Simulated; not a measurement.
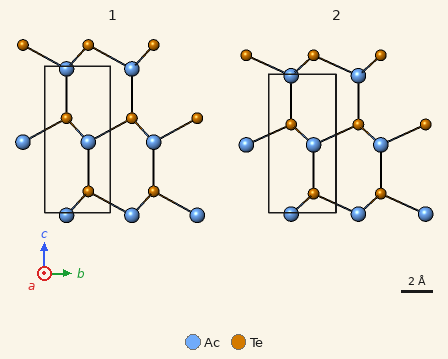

Two geometries of solid AcTe (built on the wurtzite type) (coarse preliminary run), drawn at one scale. One is the start of a relaxation, the other its converged end. The picture is a ball-and-stick view of the cell of the calculation, repeated 1 × 2 × 1 with one cell outlined, seen along the a axis.

Computed with an electronic-structure code, DFT PBEsol, scalar-relativistic, plane waves, PAW. Settings: plane-wave cutoff 600 eV; k-point mesh 4 × 4 × 2; occupations gaussian; smearing width 0.05 eV; no spin polarisation; cell relaxed at fixed volume; force threshold 0.04 eV/Å; at most 40 steps.

### Which of the two is the end point?

Structure 1 is the relaxed one. Case: volume 49.302 Å^3/atom. After 4 accepted moves (5 points after the start) the energy has fallen by 6.5 meV per atom. Largest force component: 0.043 eV/Å at the start, 0.0042 eV/Å at the end. Pressure: 0.17 GPa at the start and −0.71 GPa at the end. The SCF was repeated once at an unchanged geometry on a basis and grid sized afresh for the cell, which shifted the energy by less than 0.05 meV per atom at most. The largest moves relative to the cell, 0.075 Å, are those of Ac and Te atoms. Largest moves by element: Ac 0.075 Å, Te 0.075 Å. The drawn cell changes at constant volume: a = b 5.037 → 4.897 Å (−2.8 %), c 8.974 → 9.497 Å (+5.8 %). Among the contacts that change: Ac–Te 3.162 → 3.196 Å, Ac–Te 3.196 → 3.226 Å. Bond angles that change, for instance: Te–Ac–Te 104.0° → 98.8°, Ac–Te–Ac 104.0° → 98.8°, Te–Ac–Te 114.5° → 118.8°. The space group stays P6_3mc (No. 186).

Timing: the PBEsol fixed-volume relaxation behind this (4 atoms in its input) needed 36 s of wall time on 4 threads (processor not recorded). The program was a development build.
